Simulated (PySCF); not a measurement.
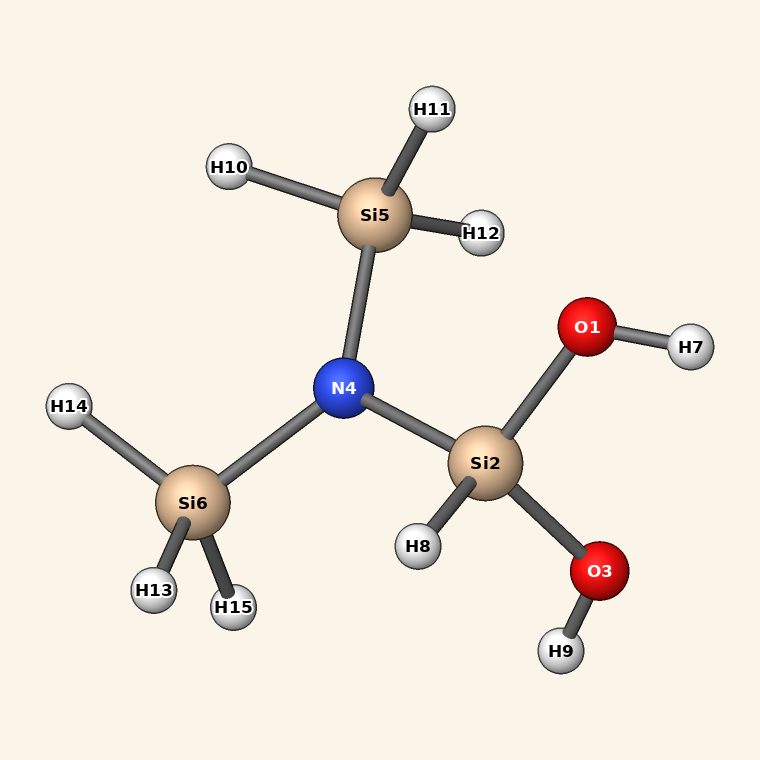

The questions are on isotropic NMR shieldings of the Si atoms. Geometry: an image of a reaction path computed with GFN2-xTB, not a minimum. Properties computed with GIAO PBE0/pcSseg-1 NMR shielding, non-relativistic, gas phase (PySCF 2.14.0).

Give the isotropic NMR shieldings of the Si atoms atom by atom.

| atom | σ (ppm) |
| --- | --- |
| Si2 | 391.8 |
| Si5 | 401.2 |
| Si6 | 403.9 |

Timing: the PBE0/pcSseg-1 NMR shielding run behind this (15 atoms in its input) took 17 s on one thread of Intel Xeon Platinum 8559C, with a peak memory of 0.78 GiB. The host was shared, so the time is rough.
